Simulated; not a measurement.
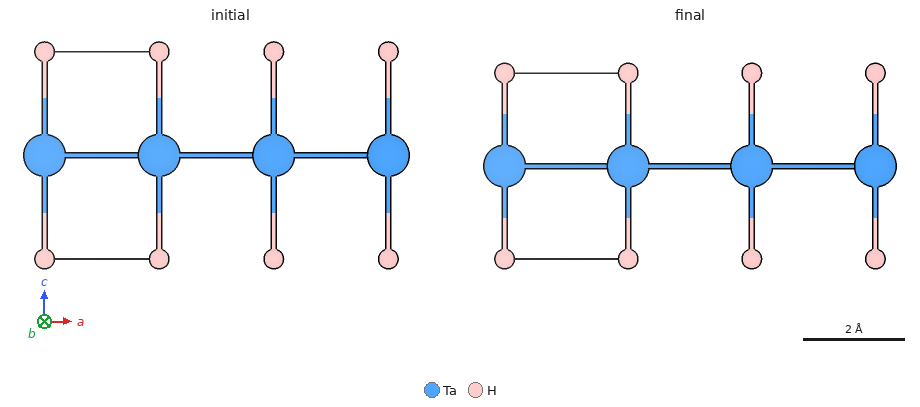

The structure of a crystal of TaH (a generated structure, set up in P6/mmm) (coarse preliminary run) before (left) and after (right) a relaxation, at one scale.

A ball-and-stick model of the cell of the calculation, repeated 3 × 1 × 1 with one cell outlined, seen along the b axis.

All numbers below come from DFT PBE, scalar-relativistic, plane waves, PAW. (plane-wave cutoff 420 eV; k-point mesh 9 × 9 × 4; occupations gaussian; smearing width 0.1 eV; no spin polarisation; cell and atoms relaxed; force threshold 0.04 eV/Å; at most 70 steps)

Describe what moved and what it gained.

No atom moves by more than 0.005 Å relative to the cell. Cell: a = b 2.643 → 2.851 Å (+7.9 %), c 4.141 → 3.715 Å (−10.3 %). Volume +4.4 %. Among the contacts that change: H–Ta 2.071 → 1.858 Å, Ta–Ta 2.643 → 2.851 Å. The space group stays P6/mmm (No. 191). The energy falls by 289 meV per atom in 5 accepted moves (6 points after the start). All forces vanish by symmetry, so only the cell relaxes. The pressure goes from 13.85 to 0.11 GPa. At 1 point the geometry stayed and the basis and grid were re-selected for the new cell (energy shift of 1.5 meV per atom at most each time).

Limits of the set-up: the k-point mesh may be coarse for a cell with partly filled bands.

Timing: the PBE cell relaxation behind this (2 atoms in its input) took 7.7 s (wall time) on one thread of Intel Xeon Platinum 8375C (Ice Lake), with a peak memory of 0.36 GiB. The command was `dft run input.yaml --threads 1 --pin off --max-ram 2048MiB --backend cpu --events-out ev --progress --plain --runs-dir out`. The host was shared, so the time is rough. The program was a development build.
